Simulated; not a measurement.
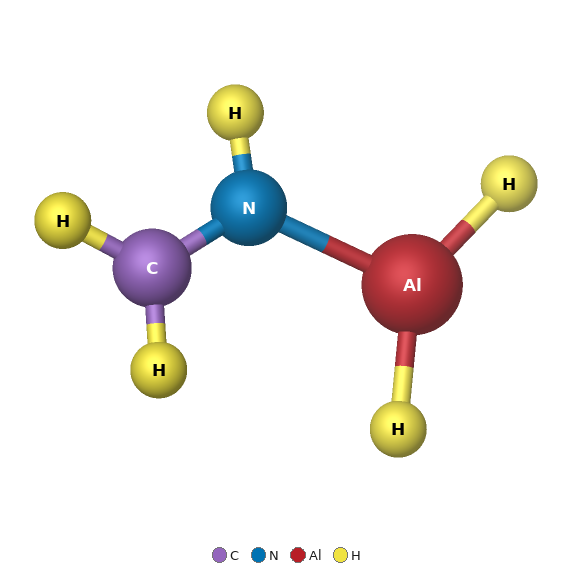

Charge +1, singlet. The computed structure is the end point of a PBE0-D4/def2-TZVP optimisation. No frequency run is at hand to confirm it as a minimum. Properties computed with RKS PBE-D4/def2-TZVPP.

Predict the main results.

The species is CH5AlN(+) (`[CH2+][NH][AlH2]`).
- dispersion correction: −9.1 kJ/mol

Cost: the PBE-D4/def2-TZVPP run behind this (8 atoms in its input) needed 1.1 s of wall time on 2 threads of Intel Xeon Platinum 8488C. The host was shared with other jobs. The program was a development build.
